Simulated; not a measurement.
# Molecular dynamics of BSiH3O (part 1 of 3)

BSiH3O, computed with RKS B3LYP/6-31G*.

It belongs to a series of runs on one base structure; here: dynamics from the highest image of the converged band. Figures and captions count atoms from 1; the log counts them from 0 in places.

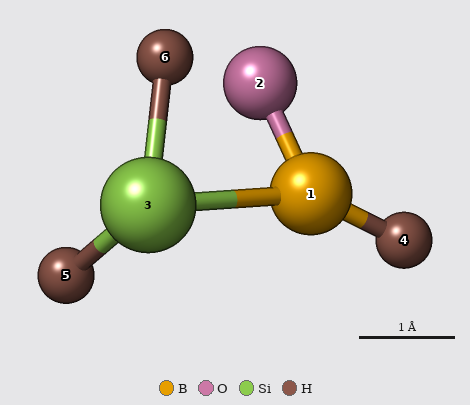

The input geometry (ball-and-stick view, seen at a tilt; atoms are numbered from 1 in the order of the input).

### Results in brief

```json
{"quantity": "outcome", "value": "finished"}
{"quantity": "mean temperature over the second half", "value": "1433 K"}
{"quantity": "trajectory", "value": "200 steps, 100 fs"}
{"quantity": "ensemble", "value": "nve"}
{"quantity": "temperature in the input", "value": "100.0 K"}
{"quantity": "time step", "value": "0.5 fs"}
{"quantity": "potential energy (last step)", "value": "−10648.3495 eV"}
{"quantity": "mean-field energy (last step)", "value": "−10648.3495 eV"}
{"quantity": "largest force (length of the vector) (last step)", "value": "3.588 eV/Å"}
{"quantity": "hardware", "value": "1 thread of Arm Neoverse V1, 24 GiB of memory available, shared host"}
{"quantity": "wall time", "value": "4.9 min"}
{"quantity": "peak memory", "value": "0.1 GiB"}
```

### Notes

So short a trajectory is not equilibrated.

### The input
```yaml
crystal:
  periodic: [false, false, false]
  atoms:
    - { symbol: B, position_ang: [-0.797163, -0.375975, -0.278022] }
    - { symbol: O, position_ang: [-0.076914, -0.889904, 0.711055] }
    - { symbol: Si, position_ang: [0.397281, 1.194284, 0.090836] }
    - { symbol: H, position_ang: [-1.579912, -0.954919, -0.955514] }
    - { symbol: H, position_ang: [1.506553, 0.914713, -0.916374] }
    - { symbol: H, position_ang: [0.592254, 0.047701, 1.301919] }
basis:
  gaussian: { orbitals: "6-31G*" }
hamiltonian:
  xc: b3lyp
md:
  timestep: 0.5
  n_steps: 200
  ensemble: nve
  temperature: 100.0
  initial_velocities: maxwell_boltzmann
  seed: 7488
```

Launch command:
```bash
dft run input.yaml --threads 1 --pin off --max-ram 2048MiB --backend cpu --events-out ev --progress --plain --runs-dir out
```

### Log
```
Engine: dft, aarch64-unknown-linux-gnu
Functional definition: B3LYP
  parameter a0 = 0.2
  parameter ax = 0.72
  parameter ac = 0.81
  exchange = (1 - a0 - ax)*slater_x + ax*b88_x + a0*exact_x
  correlation = (1 - ac)*vwn_rpa_c + ac*lyp_c
578 factors; integrals over basis functions are off by at most 4.8e-4 eV
mean field evaluation 1: about -10643.1984 eV, gradient 4.5e1 eV
mean field evaluation 2: about -10610.1949 eV, gradient 1.3e2 eV
mean field evaluation 4: about -10647.3767 eV, gradient 6.4e0 eV
mean field evaluation 8: about -10647.4829 eV, gradient 4.0e-1 eV
mean field evaluation 16: about -10647.4832 eV, gradient 6.0e-6 eV
mean field -10647.48323197 eV, -391.2877916516 hartree, gradient 6.0e-6 eV, S^2 0.000000; 0 other end points of the search recorded, 0 dependent functions left out
the calculation of the forces begins
reference -10647.48342763 eV, -391.2877988420 hartree; 15, 15 occupied and 40, 40 virtual orbitals, 578 factors
md step     0: t =     0.00 fs  T =   100.0 K  F+E_penalty+E_count = -10647.48323197 eV  E_kin = 0.051704 eV  conserved = -10647.43152797 eV  (26 SCF iters)
these checks for a lower state are left out or cut short: starts, cluster_reference, orbital_swaps, neighbouring_geometries, increment
578 factors; integrals over basis functions are off by at most 4.8e-4 eV
mean field -10647.48281687 eV, -391.2877763970 hartree, gradient 6.5e-6 eV, S^2 0.000000; 0 other end points of the search recorded, 0 dependent functions left out
the calculation of the forces begins
reference -10647.48301258 eV, -391.2877835891 hartree; 15, 15 occupied and 40, 40 virtual orbitals, 578 factors
md step     1: t =     0.50 fs  T =    99.2 K  F+E_penalty+E_count = -10647.48281687 eV  E_kin = 0.051292 eV  conserved = -10647.43152486 eV  (23 SCF iters)
[... from here on the SCF iterations and repeated set-up lines of each step are left out, up to the last step ...]
md step     2: t =     1.00 fs  T =    96.9 K  F+E_penalty+E_count = -10647.48162301 eV  E_kin = 0.050107 eV  conserved = -10647.43151582 eV  (23 SCF iters)
md step     3: t =     1.50 fs  T =    93.4 K  F+E_penalty+E_count = -10647.47979428 eV  E_kin = 0.048291 eV  conserved = -10647.43150292 eV  (23 SCF iters)
md step     4: t =     2.00 fs  T =    89.1 K  F+E_penalty+E_count = -10647.47753584 eV  E_kin = 0.046047 eV  conserved = -10647.43148885 eV  (23 SCF iters)
md step     5: t =     2.50 fs  T =    84.3 K  F+E_penalty+E_count = -10647.47507201 eV  E_kin = 0.043596 eV  conserved = -10647.43147619 eV  (23 SCF iters)
md step     6: t =     3.00 fs  T =    79.6 K  F+E_penalty+E_count = -10647.47260480 eV  E_kin = 0.041138 eV  conserved = -10647.43146696 eV  (23 SCF iters)
md step     7: t =     3.50 fs  T =    75.1 K  F+E_penalty+E_count = -10647.47028188 eV  E_kin = 0.038820 eV  conserved = -10647.43146213 eV  (23 SCF iters)
md step     8: t =     4.00 fs  T =    71.0 K  F+E_penalty+E_count = -10647.46818014 eV  E_kin = 0.036718 eV  conserved = -10647.43146177 eV  (23 SCF iters)
md step     9: t =     4.50 fs  T =    67.4 K  F+E_penalty+E_count = -10647.46630678 eV  E_kin = 0.034842 eV  conserved = -10647.43146458 eV  (23 SCF iters)
md step    10: t =     5.00 fs  T =    64.1 K  F+E_penalty+E_count = -10647.46461937 eV  E_kin = 0.033151 eV  conserved = -10647.43146841 eV  (23 SCF iters)
md step    11: t =     5.50 fs  T =    61.1 K  F+E_penalty+E_count = -10647.46306013 eV  E_kin = 0.031590 eV  conserved = -10647.43147056 eV  (23 SCF iters)
md step    12: t =     6.00 fs  T =    58.3 K  F+E_penalty+E_count = -10647.46159879 eV  E_kin = 0.030130 eV  conserved = -10647.43146835 eV  (23 SCF iters)
md step    13: t =     6.50 fs  T =    55.7 K  F+E_penalty+E_count = -10647.46027492 eV  E_kin = 0.028815 eV  conserved = -10647.43145972 eV  (23 SCF iters)
md step    14: t =     7.00 fs  T =    53.7 K  F+E_penalty+E_count = -10647.45922989 eV  E_kin = 0.027786 eV  conserved = -10647.43144382 eV  (23 SCF iters)
md step    15: t =     7.50 fs  T =    52.8 K  F+E_penalty+E_count = -10647.45872013 eV  E_kin = 0.027299 eV  conserved = -10647.43142125 eV  (23 SCF iters)
md step    16: t =     8.00 fs  T =    53.6 K  F+E_penalty+E_count = -10647.45910738 eV  E_kin = 0.027713 eV  conserved = -10647.43139392 eV  (23 SCF iters)
md step    17: t =     8.50 fs  T =    57.0 K  F+E_penalty+E_count = -10647.46082885 eV  E_kin = 0.029465 eV  conserved = -10647.43136423 eV  (23 SCF iters)
md step    18: t =     9.00 fs  T =    63.9 K  F+E_penalty+E_count = -10647.46435836 eV  E_kin = 0.033023 eV  conserved = -10647.43133487 eV  (25 SCF iters)
md step    19: t =     9.50 fs  T =    75.2 K  F+E_penalty+E_count = -10647.47017074 eV  E_kin = 0.038864 eV  conserved = -10647.43130689 eV  (27 SCF iters)
md step    20: t =    10.00 fs  T =    91.8 K  F+E_penalty+E_count = -10647.47872606 eV  E_kin = 0.047446 eV  conserved = -10647.43128020 eV  (27 SCF iters)
md step    21: t =    10.50 fs  T =   114.5 K  F+E_penalty+E_count = -10647.49047479 eV  E_kin = 0.059220 eV  conserved = -10647.43125430 eV  (25 SCF iters)
md step    22: t =    11.00 fs  T =   144.4 K  F+E_penalty+E_count = -10647.50587204 eV  E_kin = 0.074641 eV  conserved = -10647.43123060 eV  (27 SCF iters)
md step    23: t =    11.50 fs  T =   182.1 K  F+E_penalty+E_count = -10647.52536710 eV  E_kin = 0.094151 eV  conserved = -10647.43121607 eV  (27 SCF iters)
md step    24: t =    12.00 fs  T =   228.4 K  F+E_penalty+E_count = -10647.54931491 eV  E_kin = 0.118087 eV  conserved = -10647.43122811 eV  (26 SCF iters)
md step    25: t =    12.50 fs  T =   283.2 K  F+E_penalty+E_count = -10647.57774143 eV  E_kin = 0.146443 eV  conserved = -10647.43129872 eV  (26 SCF iters)
md step    26: t =    13.00 fs  T =   345.1 K  F+E_penalty+E_count = -10647.60990541 eV  E_kin = 0.178430 eV  conserved = -10647.43147510 eV  (26 SCF iters)
md step    27: t =    13.50 fs  T =   409.8 K  F+E_penalty+E_count = -10647.64366577 eV  E_kin = 0.211859 eV  conserved = -10647.43180706 eV  (27 SCF iters)
md step    28: t =    14.00 fs  T =   469.1 K  F+E_penalty+E_count = -10647.67486341 eV  E_kin = 0.242557 eV  conserved = -10647.43230618 eV  (27 SCF iters)
md step    29: t =    14.50 fs  T =   511.5 K  F+E_penalty+E_count = -10647.69733033 eV  E_kin = 0.264461 eV  conserved = -10647.43286929 eV  (27 SCF iters)
md step    30: t =    15.00 fs  T =   524.9 K  F+E_penalty+E_count = -10647.70460187 eV  E_kin = 0.271396 eV  conserved = -10647.43320557 eV  (27 SCF iters)
md step    31: t =    15.50 fs  T =   505.4 K  F+E_penalty+E_count = -10647.69420122 eV  E_kin = 0.261298 eV  conserved = -10647.43290370 eV  (27 SCF iters)
md step    32: t =    16.00 fs  T =   466.8 K  F+E_penalty+E_count = -10647.67317360 eV  E_kin = 0.241366 eV  conserved = -10647.43180775 eV  (26 SCF iters)
md step    33: t =    16.50 fs  T =   442.6 K  F+E_penalty+E_count = -10647.65935427 eV  E_kin = 0.228841 eV  conserved = -10647.43051285 eV  (26 SCF iters)
md step    34: t =    17.00 fs  T =   467.9 K  F+E_penalty+E_count = -10647.67207835 eV  E_kin = 0.241920 eV  conserved = -10647.43015818 eV  (26 SCF iters)
md step    35: t =    17.50 fs  T =   551.1 K  F+E_penalty+E_count = -10647.71618027 eV  E_kin = 0.284941 eV  conserved = -10647.43123962 eV  (26 SCF iters)
md step    36: t =    18.00 fs  T =   662.4 K  F+E_penalty+E_count = -10647.77544575 eV  E_kin = 0.342496 eV  conserved = -10647.43294957 eV  (26 SCF iters)
md step    37: t =    18.50 fs  T =   754.2 K  F+E_penalty+E_count = -10647.82404082 eV  E_kin = 0.389944 eV  conserved = -10647.43409723 eV  (26 SCF iters)
md step    38: t =    19.00 fs  T =   792.0 K  F+E_penalty+E_count = -10647.84370984 eV  E_kin = 0.409501 eV  conserved = -10647.43420859 eV  (26 SCF iters)
md step    39: t =    19.50 fs  T =   769.5 K  F+E_penalty+E_count = -10647.83143927 eV  E_kin = 0.397887 eV  conserved = -10647.43355261 eV  (26 SCF iters)
md step    40: t =    20.00 fs  T =   703.3 K  F+E_penalty+E_count = -10647.79625446 eV  E_kin = 0.363648 eV  conserved = -10647.43260658 eV  (25 SCF iters)
md step    41: t =    20.50 fs  T =   620.0 K  F+E_penalty+E_count = -10647.75229576 eV  E_kin = 0.320582 eV  conserved = -10647.43171385 eV  (27 SCF iters)
md step    42: t =    21.00 fs  T =   546.1 K  F+E_penalty+E_count = -10647.71340817 eV  E_kin = 0.282370 eV  conserved = -10647.43103778 eV  (28 SCF iters)
md step    43: t =    21.50 fs  T =   502.2 K  F+E_penalty+E_count = -10647.69030813 eV  E_kin = 0.259670 eV  conserved = -10647.43063797 eV  (28 SCF iters)
md step    44: t =    22.00 fs  T =   500.6 K  F+E_penalty+E_count = -10647.68938834 eV  E_kin = 0.258840 eV  conserved = -10647.43054879 eV  (26 SCF iters)
md step    45: t =    22.50 fs  T =   543.9 K  F+E_penalty+E_count = -10647.71203982 eV  E_kin = 0.281217 eV  conserved = -10647.43082272 eV  (26 SCF iters)
md step    46: t =    23.00 fs  T =   623.4 K  F+E_penalty+E_count = -10647.75386163 eV  E_kin = 0.322333 eV  conserved = -10647.43152813 eV  (27 SCF iters)
md step    47: t =    23.50 fs  T =   717.8 K  F+E_penalty+E_count = -10647.80383527 eV  E_kin = 0.371150 eV  conserved = -10647.43268491 eV  (26 SCF iters)
md step    48: t =    24.00 fs  T =   793.8 K  F+E_penalty+E_count = -10647.84451921 eV  E_kin = 0.410410 eV  conserved = -10647.43410907 eV  (26 SCF iters)
md step    49: t =    24.50 fs  T =   813.1 K  F+E_penalty+E_count = -10647.85560846 eV  E_kin = 0.420412 eV  conserved = -10647.43519659 eV  (26 SCF iters)
md step    50: t =    25.00 fs  T =   751.9 K  F+E_penalty+E_count = -10647.82369435 eV  E_kin = 0.388770 eV  conserved = -10647.43492440 eV  (26 SCF iters)
md step    51: t =    25.50 fs  T =   627.4 K  F+E_penalty+E_count = -10647.75704891 eV  E_kin = 0.324384 eV  conserved = -10647.43266510 eV  (26 SCF iters)
md step    52: t =    26.00 fs  T =   508.4 K  F+E_penalty+E_count = -10647.69253587 eV  E_kin = 0.262858 eV  conserved = -10647.42967782 eV  (27 SCF iters)
md step    53: t =    26.50 fs  T =   476.4 K  F+E_penalty+E_count = -10647.67512137 eV  E_kin = 0.246331 eV  conserved = -10647.42879021 eV  (27 SCF iters)
md step    54: t =    27.00 fs  T =   554.7 K  F+E_penalty+E_count = -10647.71779902 eV  E_kin = 0.286824 eV  conserved = -10647.43097476 eV  (27 SCF iters)
md step    55: t =    27.50 fs  T =   685.4 K  F+E_penalty+E_count = -10647.78832732 eV  E_kin = 0.354400 eV  conserved = -10647.43392769 eV  (26 SCF iters)
md step    56: t =    28.00 fs  T =   784.8 K  F+E_penalty+E_count = -10647.84105177 eV  E_kin = 0.405793 eV  conserved = -10647.43525917 eV  (26 SCF iters)
md step    57: t =    28.50 fs  T =   807.4 K  F+E_penalty+E_count = -10647.85221293 eV  E_kin = 0.417481 eV  conserved = -10647.43473211 eV  (26 SCF iters)
md step    58: t =    29.00 fs  T =   759.7 K  F+E_penalty+E_count = -10647.82613504 eV  E_kin = 0.392806 eV  conserved = -10647.43332907 eV  (26 SCF iters)
md step    59: t =    29.50 fs  T =   677.4 K  F+E_penalty+E_count = -10647.78215506 eV  E_kin = 0.350236 eV  conserved = -10647.43191913 eV  (26 SCF iters)
md step    60: t =    30.00 fs  T =   600.4 K  F+E_penalty+E_count = -10647.74132957 eV  E_kin = 0.310434 eV  conserved = -10647.43089524 eV  (27 SCF iters)
md step    61: t =    30.50 fs  T =   559.5 K  F+E_penalty+E_count = -10647.71961644 eV  E_kin = 0.289276 eV  conserved = -10647.43034080 eV  (27 SCF iters)
md step    62: t =    31.00 fs  T =   571.8 K  F+E_penalty+E_count = -10647.72588340 eV  E_kin = 0.295646 eV  conserved = -10647.43023692 eV  (23 SCF iters)
md step    63: t =    31.50 fs  T =   640.6 K  F+E_penalty+E_count = -10647.76181062 eV  E_kin = 0.331237 eV  conserved = -10647.43057319 eV  (27 SCF iters)
md step    64: t =    32.00 fs  T =   755.5 K  F+E_penalty+E_count = -10647.82197615 eV  E_kin = 0.390609 eV  conserved = -10647.43136695 eV  (26 SCF iters)
md step    65: t =    32.50 fs  T =   892.0 K  F+E_penalty+E_count = -10647.89381020 eV  E_kin = 0.461211 eV  conserved = -10647.43259960 eV  (27 SCF iters)
md step    66: t =    33.00 fs  T =  1014.2 K  F+E_penalty+E_count = -10647.95841732 eV  E_kin = 0.524359 eV  conserved = -10647.43405851 eV  (28 SCF iters)
md step    67: t =    33.50 fs  T =  1082.1 K  F+E_penalty+E_count = -10647.99460715 eV  E_kin = 0.559478 eV  conserved = -10647.43512951 eV  (28 SCF iters)
md step    68: t =    34.00 fs  T =  1071.4 K  F+E_penalty+E_count = -10647.98878970 eV  E_kin = 0.553961 eV  conserved = -10647.43482853 eV  (28 SCF iters)
md step    69: t =    34.50 fs  T =   999.0 K  F+E_penalty+E_count = -10647.94913978 eV  E_kin = 0.516514 eV  conserved = -10647.43262604 eV  (28 SCF iters)
md step    70: t =    35.00 fs  T =   930.9 K  F+E_penalty+E_count = -10647.91116165 eV  E_kin = 0.481334 eV  conserved = -10647.42982784 eV  (28 SCF iters)
md step    71: t =    35.50 fs  T =   943.2 K  F+E_penalty+E_count = -10647.91677898 eV  E_kin = 0.487664 eV  conserved = -10647.42911498 eV  (27 SCF iters)
md step    72: t =    36.00 fs  T =  1054.4 K  F+E_penalty+E_count = -10647.97644558 eV  E_kin = 0.545162 eV  conserved = -10647.43128398 eV  (26 SCF iters)
md step    73: t =    36.50 fs  T =  1207.2 K  F+E_penalty+E_count = -10648.05825415 eV  E_kin = 0.624152 eV  conserved = -10647.43410200 eV  (27 SCF iters)
md step    74: t =    37.00 fs  T =  1321.7 K  F+E_penalty+E_count = -10648.11875413 eV  E_kin = 0.683395 eV  conserved = -10647.43535903 eV  (27 SCF iters)
md step    75: t =    37.50 fs  T =  1355.3 K  F+E_penalty+E_count = -10648.13561763 eV  E_kin = 0.700747 eV  conserved = -10647.43487068 eV  (27 SCF iters)
md step    76: t =    38.00 fs  T =  1313.8 K  F+E_penalty+E_count = -10648.11284655 eV  E_kin = 0.679280 eV  conserved = -10647.43356649 eV  (27 SCF iters)
md step    77: t =    38.50 fs  T =  1230.3 K  F+E_penalty+E_count = -10648.06837957 eV  E_kin = 0.636124 eV  conserved = -10647.43225600 eV  (27 SCF iters)
md step    78: t =    39.00 fs  T =  1142.0 K  F+E_penalty+E_count = -10648.02174813 eV  E_kin = 0.590451 eV  conserved = -10647.43129727 eV  (27 SCF iters)
md step    79: t =    39.50 fs  T =  1077.6 K  F+E_penalty+E_count = -10647.98789080 eV  E_kin = 0.557139 eV  conserved = -10647.43075205 eV  (26 SCF iters)
md step    80: t =    40.00 fs  T =  1054.1 K  F+E_penalty+E_count = -10647.97556628 eV  E_kin = 0.544986 eV  conserved = -10647.43057979 eV  (27 SCF iters)
md step    81: t =    40.50 fs  T =  1077.0 K  F+E_penalty+E_count = -10647.98760314 eV  E_kin = 0.556855 eV  conserved = -10647.43074811 eV  (28 SCF iters)
md step    82: t =    41.00 fs  T =  1141.1 K  F+E_penalty+E_count = -10648.02127798 eV  E_kin = 0.590011 eV  conserved = -10647.43126730 eV  (27 SCF iters)
md step    83: t =    41.50 fs  T =  1230.3 K  F+E_penalty+E_count = -10648.06826411 eV  E_kin = 0.636099 eV  conserved = -10647.43216478 eV  (28 SCF iters)
md step    84: t =    42.00 fs  T =  1317.5 K  F+E_penalty+E_count = -10648.11456478 eV  E_kin = 0.681177 eV  conserved = -10647.43338762 eV  (28 SCF iters)
md step    85: t =    42.50 fs  T =  1368.0 K  F+E_penalty+E_count = -10648.14193379 eV  E_kin = 0.707308 eV  conserved = -10647.43462614 eV  (29 SCF iters)
md step    86: t =    43.00 fs  T =  1350.3 K  F+E_penalty+E_count = -10648.13331290 eV  E_kin = 0.698156 eV  conserved = -10647.43515694 eV  (29 SCF iters)
```
